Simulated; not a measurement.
## Single-point calculation of GeH$_{2}$Cl$_{2}$O (charge +1)

- system: GeH$_{2}$Cl$_{2}$O, charge +1, multiplicity 2
- method: MP2/def2-SVP, UHF

The geometry was optimised with r2SCAN/def2-SVP.

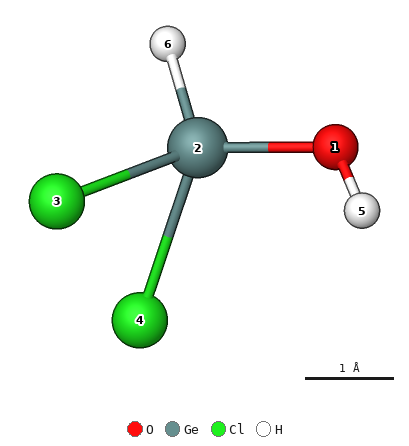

Figure 1. The structure (ball-and-stick view, seen at a tilt; atoms are numbered from 1 in the order of the input). Sticks mark near contacts. Bond lengths as drawn: Cl–Ge 2.23 Å, Ge–H 1.51 Å, Ge–O 1.71 Å and H–O 0.97 Å.

The input:
```yaml
crystal:
  periodic: [false, false, false]
  atoms:
    - symbol: O
      position_ang: [-0.181691, 1.376228, -0.626977]
    - symbol: Ge
      position_ang: [-0.131603, 0.038290, 0.437069]
    - symbol: Cl
      position_ang: [1.721403, -1.199188, 0.291412]
    - symbol: Cl
      position_ang: [-0.867612, -1.878085, -0.441485]
    - symbol: H
      position_ang: [0.103517, 1.289820, -1.553412]
    - symbol: H
      position_ang: [-0.601915, 0.308834, 1.847094]
basis:
  gaussian:
    orbitals: def2-SVP
total_charge: 1
magnetization:
  spin_polarized: true
  initial_magnetization: 1
correlation:
  method: mp2
  frozen_orbitals: {Cl: 5, Ge: 9, H: 0, O: 1}
```

Machine: 1 thread of Arm Neoverse V2, 24 GiB of memory available, shared host.

Run as:
```bash
dft run molecule.yaml --threads 1 --pin off --max-ram 3480MiB --events-out events.jsonl --progress --plain --runs-dir runs
```

What the program printed:
```
Functional definition: HF
  name "HF"
  exchange = exact_x
  correlation = 0
866 factors; integrals over basis functions are off by at most 1.4e-3 eV
mean field evaluation 1: about -83520.9143 eV, gradient 3.3e1 eV
mean field evaluation 2: about -83520.9687 eV, gradient 3.3e1 eV
mean field evaluation 4: about -83525.3983 eV, gradient 2.2e0 eV
mean field evaluation 8: about -83525.4476 eV, gradient 6.3e-3 eV
mean field evaluation 16: about -83525.2371 eV, gradient 1.7e0 eV
mean field evaluation 32: about -83524.5414 eV, gradient 5.3e0 eV
mean field -83525.44763029 eV, -3069.5035848314 hartree, gradient 3.1e-6 eV, S^2 0.774684; 5 other end points of the search recorded, 0 dependent functions left out
20 core orbitals not correlated: weight in the atoms' cores, before any rotation towards them, 1.000 or more for the frozen orbitals, at most 0.000 for the correlated occupied ones
reference -83525.44763029 eV, -3069.5035848314 hartree; 18, 17 occupied and 54, 55 virtual orbitals, 866 factors
second order -18.23562392 eV of doubles, -0.00000000 eV of singles
Total energy: -83543.68325421 eV, -3070.1737316500 hartree
```

Summary:

- outcome: converged
- total energy: −3070.173732 hartree
- SCF energy: −3069.503585 hartree
- MP2 energy: −3070.173732 hartree
- correlation energy: −0.670147 hartree
- basis functions: 92
- ⟨S²⟩: 0.775
- SCF solution under orbital rotations: stable
- wall time: 8.4 s
- peak memory: 0.27 GiB
